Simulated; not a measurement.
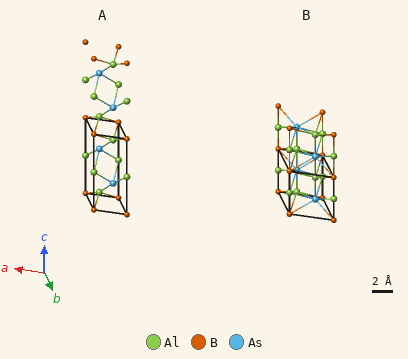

Two geometries of crystalline Al₃BAs₂ (a generated structure, set up in P-3m1), drawn at one scale. One is the start of a relaxation, the other its converged end. A ball-and-stick model of the cell of the calculation, repeated 1 × 1 × 2 with one cell outlined, seen from a free direction.

These are results of DFT PBE, scalar-relativistic, plane waves, PAW, not measurements. (plane-wave cutoff 420 eV; k-point mesh 12 × 12 × 8; occupations gaussian; smearing width 0.1 eV; no spin polarisation; cell and atoms relaxed; force threshold 0.01 eV/Å; at most 80 steps)

Which of the two is the end point?

Answer. Structure A is the relaxed one. Over 28 accepted moves (31 points after the start) the energy falls by 457 meV per atom. The largest force component goes from 0.023 to 0.00055 eV/Å. The pressure goes from 0.25 to 0.00 GPa. The SCF was repeated 3 times at an unchanged geometry on a basis and grid sized afresh for the cell, which shifted the energy by 130 meV per atom at most. The largest moves relative to the cell, 1.01 Å, are those of Al atoms. Largest moves by element: Al 1.01 Å, As 0.46 Å. B stays in place. The drawn cell changes as follows: a = b 4.718 → 3.516 Å (−25.5 %), c 5.066 → 8.952 Å (+76.7 %); the volume changes by −1.9 %. Some distances before and after: Al–As 2.587 → 5.124 Å, Al–B 2.533 → 4.476 Å, Al–As 2.479 → 3.828 Å, Al–B 2.946 → 2.250 Å. Near contacts open: Al–As (2.48 → 3.83 Å), Al–As (2.59 → 5.12 Å). Among the angles between lasting bonds that change: Al–As–Al 119.3° → 78.7°, As–Al–As 119.3° → 78.7°, Al–As–Al 65.0° → 97.9°. The space group stays P-3m1 (No. 164).

Time and hardware: the PBE cell relaxation behind this (6 atoms in its input) took 15 min (wall time) on one thread of Intel Xeon at 2.7 GHz, with a peak memory of 0.59 GiB. Command: `dft run input.yaml --threads 1 --pin off --max-ram 2560MiB --backend cpu --events-out ev --progress --plain --runs-dir out`. The host was shared, so the time is rough. The program was a development build.
